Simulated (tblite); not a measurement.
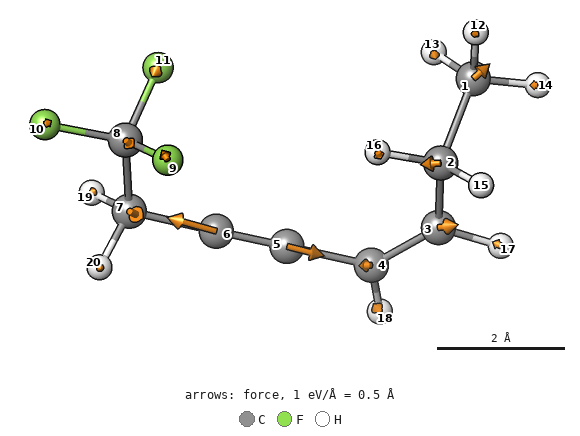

Starting geometry of C₈H₉F₃ with the computed forces as orange arrows. A ball-and-stick model, seen at a tilt.

Method: GFN2-xTB geometry optimisation, gas phase in tblite 0.8.0. 

> Is this structure relaxed? If not, where do the atoms go?

It isn't relaxed: the largest force vector, on C6, is 1.76 eV/Å. The final displacements have little in common with the starting forces (cosine between the two patterns 0.17). After 62 geometry steps the energy has fallen by 2.04 kcal/mol. The largest moves after the best rigid fit, 0.14 Å, are those of F9 and F10. Largest moves by element: F 0.14 Å, H 0.14 Å, C 0.10 Å. Some distances before and after: C6–C7 1.477 → 1.450 Å, C2–C3 1.507 → 1.492 Å, C4–H18 1.096 → 1.083 Å, C3–H17 1.094 → 1.082 Å. Bond angles that change, for instance: C6–C7–C8 113.0° → 110.0°, C2–C3–C4 127.9° → 125.0°, C5–C6–C7 179.2° → 176.5°. The run took 0.68 s on 2 threads of AMD EPYC 7R43 64-Core Processor (shared host).
